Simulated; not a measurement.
# Frequency calculation of CH2FNOSi

The run: frequency calculation of CH2FNOSi. Method and program: MP2/6-31G*, RHF.

The geometry was optimised with MP2/6-31G*. Figures and captions count atoms from 1; the log counts them from 0 in places.

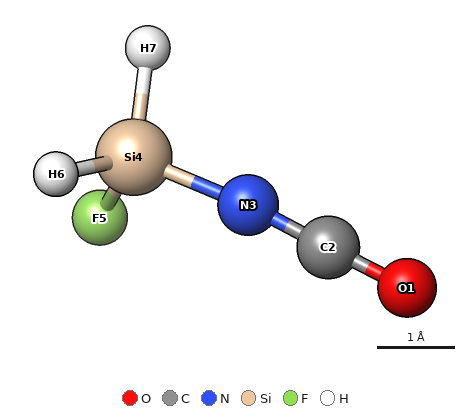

**Figure 1.** The structure (ball-and-stick view, seen at a tilt; atoms are numbered from 1 in the order of the input). Bond lengths as drawn: C–N 1.21 Å, C–O 1.19 Å, F–Si 1.61 Å, H–Si 1.47 Å and N–Si 1.71 Å.

The input
```yaml
crystal:
  periodic: [false, false, false]
  atoms:
    - symbol: O
      position_ang: [-0.557338, -2.972681, -0.505888]
    - symbol: C
      position_ang: [-0.310684, -1.839423, -0.258958]
    - symbol: "N"
      position_ang: [-0.047471, -0.691975, 0.016058]
    - symbol: Si
      position_ang: [0.211250, 0.991559, 0.182366]
    - symbol: F
      position_ang: [-0.413792, 1.748812, -1.093035]
    - symbol: H
      position_ang: [-0.483602, 1.454561, 1.396228]
    - symbol: H
      position_ang: [1.662837, 1.241246, 0.217629]
basis:
  gaussian:
    orbitals: "6-31G*"
total_charge: 0
magnetization:
  spin_polarized: false
correlation:
  method: mp2
phonons:
  temperatures:
    t_min: 298.15
    t_max: 298.15
    t_step: 1
```

Run as:
```bash
dft run input.yaml --threads 1 --pin off --max-ram 3480MiB --events-out events.jsonl --progress --plain --runs-dir runs
```

The program's output
```
Functional definition: HF
  name "HF"
  exchange = exact_x
  correlation = 0
these checks for a lower state are left out or cut short: cluster_reference
829 factors; integrals over basis functions are off by at most 6.1e-4 eV
mean field evaluation 1: about -15148.1292 eV, gradient 4.2e1 eV
mean field evaluation 2: about -15148.2090 eV, gradient 4.2e1 eV
mean field evaluation 4: about -15151.5211 eV, gradient 3.4e0 eV
mean field evaluation 8: about -15151.5583 eV, gradient 3.0e-1 eV
mean field -15151.55860623 eV, -556.8095086836 hartree, gradient 5.2e-6 eV, S^2 0.000000; 0 other end points of the search recorded, 0 dependent functions left out
9 core orbitals not correlated: weight in the atoms' cores, before any rotation towards them, 1.000 or more for the frozen orbitals, at most 0.000 for the correlated occupied ones
reference -15151.55860623 eV, -556.8095086836 hartree; 14, 14 occupied and 60, 60 virtual orbitals, 829 factors
second order -19.24371794 eV of doubles, -0.00000000 eV of singles
the calculation of the forces begins
these checks for a lower state are left out or cut short: starts, cluster_reference, orbital_swaps, neighbouring_geometries, increment
829 factors; integrals over basis functions are off by at most 6.1e-4 eV
mean field evaluation 16: about -15151.4435 eV, gradient 5.5e-1 eV
mean field -15151.56061460 eV, -556.8095824901 hartree, gradient 2.6e-6 eV, S^2 0.000000; 0 other end points of the search recorded, 0 dependent functions left out
[... from here on the field's lines of each further geometry are left out, up to the last ...]
9 core orbitals not correlated: weight in the atoms' cores, before any rotation towards them, 1.000 or more for the frozen orbitals, at most 0.000 for the correlated occupied ones
reference -15151.55854360 eV, -556.8095063820 hartree; 14, 14 occupied and 60, 60 virtual orbitals, 829 factors
second order -19.24377234 eV of doubles, -0.00000000 eV of singles
the calculation of the forces begins
these checks for a lower state are left out or cut short: starts, cluster_reference, orbital_swaps, neighbouring_geometries, increment
829 factors; integrals over basis functions are off by at most 6.1e-4 eV
mean field evaluation 352: about -15151.4416 eV, gradient 5.4e-1 eV
mean field -15151.55865035 eV, -556.8095103049 hartree, gradient 9.7e-7 eV, S^2 0.000000; 0 other end points of the search recorded, 0 dependent functions left out
9 core orbitals not correlated: weight in the atoms' cores, before any rotation towards them, 1.000 or more for the frozen orbitals, at most 0.000 for the correlated occupied ones
reference -15151.55865035 eV, -556.8095103049 hartree; 14, 14 occupied and 60, 60 virtual orbitals, 829 factors
second order -19.24366579 eV of doubles, -0.00000000 eV of singles
the calculation of the forces begins
Total energy: -15170.80232417 eV, -557.5167022740 hartree
Atom 0 at    -0.557338    -2.972681    -0.505888 Å, force    -0.000035    -0.000080    -0.000016 eV/Å
Atom 1 at    -0.310684    -1.839423    -0.258958 Å, force    -0.000129    -0.000237    -0.000043 eV/Å
Atom 2 at    -0.047471    -0.691975     0.016058 Å, force     0.000157     0.000282     0.000024 eV/Å
Atom 3 at     0.211250     0.991559     0.182366 Å, force     0.000108    -0.000016     0.000113 eV/Å
Atom 4 at    -0.413792     1.748812    -1.093035 Å, force    -0.000025     0.000002    -0.000029 eV/Å
Atom 5 at    -0.483602     1.454561     1.396228 Å, force    -0.000074    -0.000002    -0.000010 eV/Å
Atom 6 at     1.662837     1.241246     0.217629 Å, force    -0.000002     0.000051    -0.000039 eV/Å
Dipole moment:     0.169719     0.256180     0.262879 e Å
Vibrations: 47.64 50.07 302.35 596.17 601.36 616.25 719.57 774.81 908.88 991.16 1031.63 1499.30 2383.11 2393.32 2451.64 cm⁻¹, zero-point energy 0.952649 eV
Checks for a lower state left out: cluster_reference
```

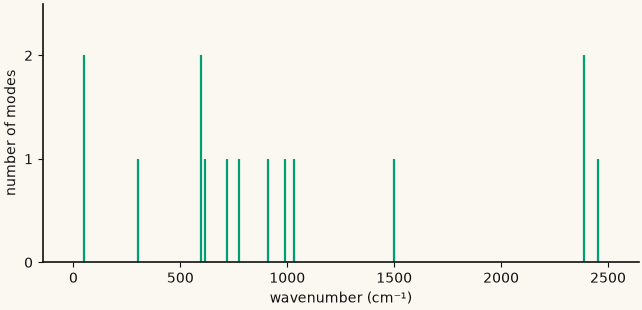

**Figure 2.** Harmonic vibrational wavenumbers from the force constants; neighbouring modes closer than 11 cm⁻¹ are counted in one stick. 15 modes from 48 to 2452 cm⁻¹, none imaginary.

Results in brief

```tsv
quantity	value
outcome	converged
total energy	−557.516702 hartree
SCF energy	−556.809509 hartree
MP2 energy	−557.516702 hartree
correlation energy	−0.707194 hartree
basis functions	83
largest force	0.000 eV/Å
SCF solution under orbital rotations	stable
zero-point energy	0.035009 hartree
wavenumbers, lowest and highest	48 and 2452 cm⁻¹
hardware	1 thread of AMD EPYC (Zen 5), 16 GiB of memory available, shared host
wall time	45 s
peak memory	0.18 GiB
```
